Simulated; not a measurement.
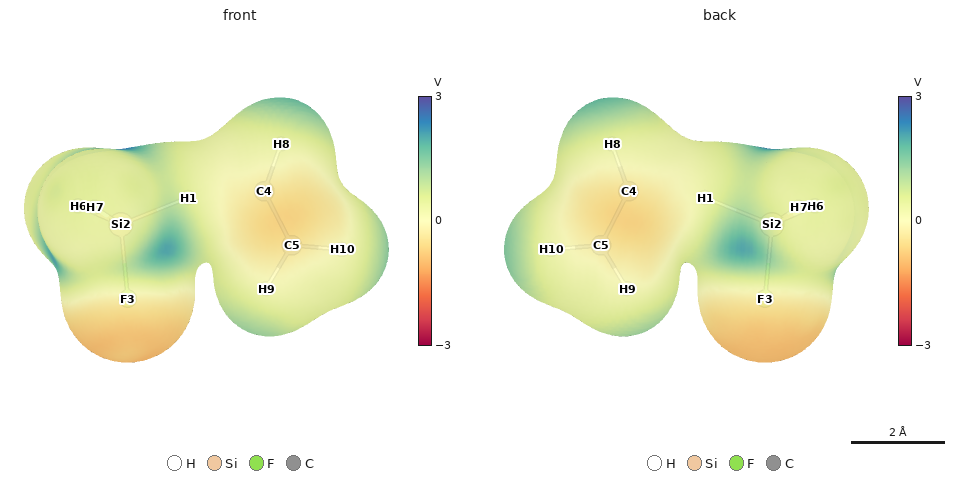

The picture shows: FH₃Si···C₂H₃ (doublet). The electrostatic potential painted on the density surface at 0.004 e/bohr³, seen from the front and from behind; the colour scale runs from red (negative) to blue (positive).

A transition-state structure; geometry: PBE0-D4/def2-TZVP.

Theory: UKS PBE0-D4/def2-TZVPP.

```xyz
10

H     0.4495    0.0068    0.5449
Si    1.5849   -0.9367   -0.0032
F     1.1106   -1.4040   -1.4638
C    -0.9508    0.8971    0.6856
C    -1.7041    0.8207   -0.3808
H     1.7534   -2.1521    0.8346
H     2.8813   -0.2252   -0.1483
H    -1.0532    1.4182    1.6291
H    -1.4152    0.2278   -1.2458
H    -2.6565    1.3474   -0.4524
```

> Which sites attract a positive test charge, and which a negative one?

A positive charge is drawn to the negative regions and a negative charge to the positive ones. The most negative region (about −1.0 V, or −23 kcal/mol for a unit charge) lies over F3, the most positive (about +2.6 V, or +60 kcal/mol for a unit charge) over Si2.

Time and hardware: the PBE0-D4/def2-TZVPP run behind this (10 atoms in its input) took 0.8 s (wall time) on 8 threads of AMD EPYC 9R45. The command was `dft run in.yaml --threads 8 --pin off --events-out ev --progress --plain --max-ram 19148MiB`. The host was shared, and the program was a development build.
